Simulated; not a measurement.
**C$_{2}$H$_{2}$N$_{2}$Sn: energy and gradient calculation**

The run: energy and gradient calculation of C$_{2}$H$_{2}$N$_{2}$Sn, SMILES N#[C][SnH2][C]#N. Method and program: wB97X/def2-SVP, RKS, core potentials def2-SVP.

The geometry comes from this level: PBE0-D4/def2-TZVP. Figures and captions count atoms from 1; the log counts them from 0 in places.

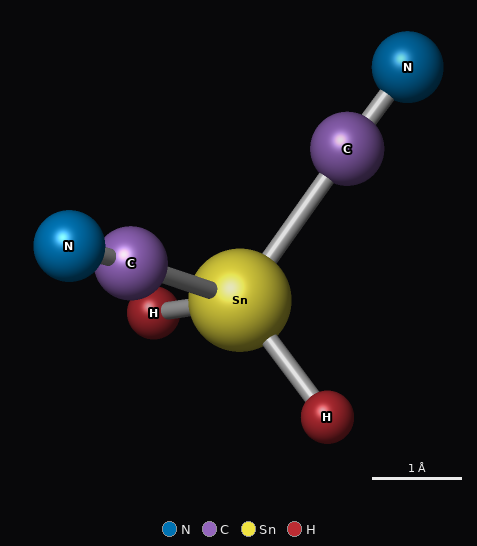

Fig. 1: The structure (ball-and-stick view, seen at a tilt). Sticks mark near contacts.

Results in brief:

- outcome: converged
- total energy: −400.997782 hartree
- basis functions: 92
- largest force: 0.724 eV/Å
- SCF solution under orbital rotations: stable
- HOMO: −12.37 eV
- LUMO: 1.04 eV
- dipole moment: 4.58 D
- hardware: 1 thread of Arm Neoverse V1, 24 GiB of memory available, shared host
- wall time: 36 s
- peak memory: 0.56 GiB

Input:
```yaml
crystal:
  periodic: [false, false, false]
  atoms:
    - {symbol: N, position_ang: [1.155100, 2.513500, -0.842700]}
    - {symbol: C, position_ang: [0.595900, 1.521500, -0.671100]}
    - {symbol: Sn, position_ang: [-0.453200, -0.278100, -0.416200]}
    - {symbol: C, position_ang: [0.257200, -1.054400, 1.399500]}
    - {symbol: "N", position_ang: [0.623600, -1.509700, 2.391800]}
    - {symbol: H, position_ang: [-2.095200, 0.073600, -0.246800]}
    - {symbol: H, position_ang: [-0.022200, -1.334400, -1.660100]}
basis:
  gaussian:
    orbitals: def2-SVP
hamiltonian:
  xc: {name: wB97X}
accuracy: high
output: {forces: true, orbitals: {seedname: orbitals}}
```

Command:
```bash
dft run run.yaml --threads 1 --pin off --max-ram 2610MiB --events-out events.jsonl --progress --plain --runs-dir runs
```

The program's output:
```
Functional definition: wB97X
  name "wB97X"
  parameter omega = 0.3/bohr
  parameter cx = 0.157706
  parameter cx1 = 0.726479
  parameter cx2 = 1.04760
  parameter cx3 = -5.70635
  parameter cx4 = 13.2794
  parameter css1 = -4.33879
  parameter css2 = 18.2308
  parameter css3 = -31.7430
  parameter css4 = 17.2901
  parameter cos1 = 2.37031
  parameter cos2 = -11.3995
  parameter cos3 = 6.58405
  parameter cos4 = -3.78132
  exchange = spin_sum(e_x_unif_sr(omega)*poly(b97_u_x, 1 - cx, cx1, cx2, cx3, cx4)) + cx*exact_x_sr(omega)
      + exact_x_lr(omega)
  correlation = spin_sum(e_c_pw_same_spin*poly(b97_u_same, 1, css1, css2, css3, css4))
      + integral(e_c_pw_opposite_spin*poly(b97_u_opposite, 1, cos1, cos2, cos3, cos4))
2160 factors; integrals over basis functions are off by at most 2.0e-8 eV
391 factors; integrals over basis functions are off by at most 1.4e-9 eV
mean field evaluation 1: about -10905.5696 eV, gradient 5.0e1 eV
mean field evaluation 2: about -10901.8113 eV, gradient 6.8e1 eV
mean field evaluation 4: about -10911.5625 eV, gradient 2.0e0 eV
mean field evaluation 8: about -10911.7055 eV, gradient 1.1e-1 eV
mean field evaluation 16: about -10911.7055 eV, gradient 3.2e-5 eV
mean field -10911.70551999 eV, -400.9977816399 hartree, gradient 3.2e-8 eV, S^2 0.000000; 0 other end points of the search recorded, 0 dependent functions left out
the calculation of the forces begins
reference -10911.70551706 eV, -400.9977815324 hartree; 25, 25 occupied and 67, 67 virtual orbitals, 2160 factors
Total energy: -10911.70551706 eV, -400.9977815324 hartree
Atom 0 at     1.155100     2.513500    -0.842700 Å, force     0.351478     0.623250    -0.105119 eV/Å
Atom 1 at     0.595900     1.521500    -0.671100 Å, force    -0.244667    -0.432585     0.070656 eV/Å
Atom 2 at    -0.453200    -0.278100    -0.416200 Å, force    -0.129541    -0.075565    -0.116224 eV/Å
Atom 3 at     0.257200    -1.054400     1.399500 Å, force    -0.163833     0.194371    -0.433337 eV/Å
Atom 4 at     0.623600    -1.509700     2.391800 Å, force     0.232921    -0.283432     0.623932 eV/Å
Atom 5 at    -2.095200     0.073600    -0.246800 Å, force    -0.047154     0.003102    -0.003948 eV/Å
Atom 6 at    -0.022200    -1.334400    -1.660100 Å, force     0.000797    -0.029140    -0.035960 eV/Å
Dipole moment:    -0.654046    -0.379957    -0.580042 e Å
```

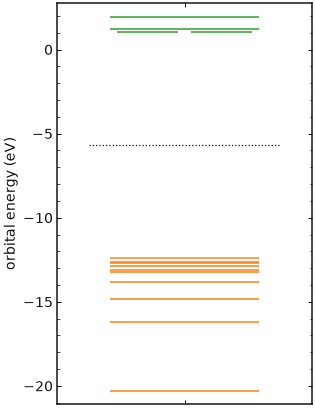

Fig. 2: Orbital energies near the frontier; the dotted line parts filled from empty levels, and levels within 0.02 eV of each other stand side by side. Highest filled −12.37 eV, lowest empty 1.04 eV, 13.41 eV apart.

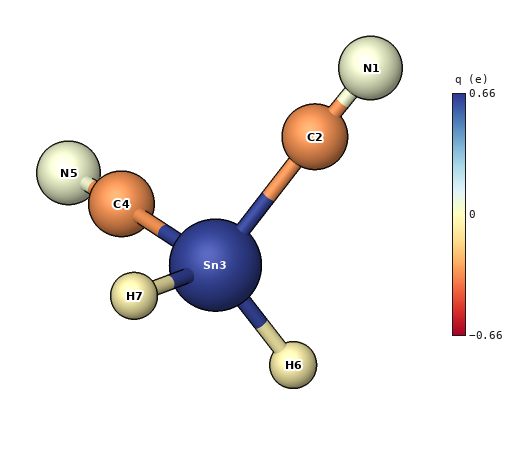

Fig. 3: Mulliken charges, as the colour of each atom (ball-and-stick view, seen at a tilt; atoms are numbered from 1 in the order of the input). By element: N +0.05, C −0.31, Sn +0.63 and H −0.05 e.
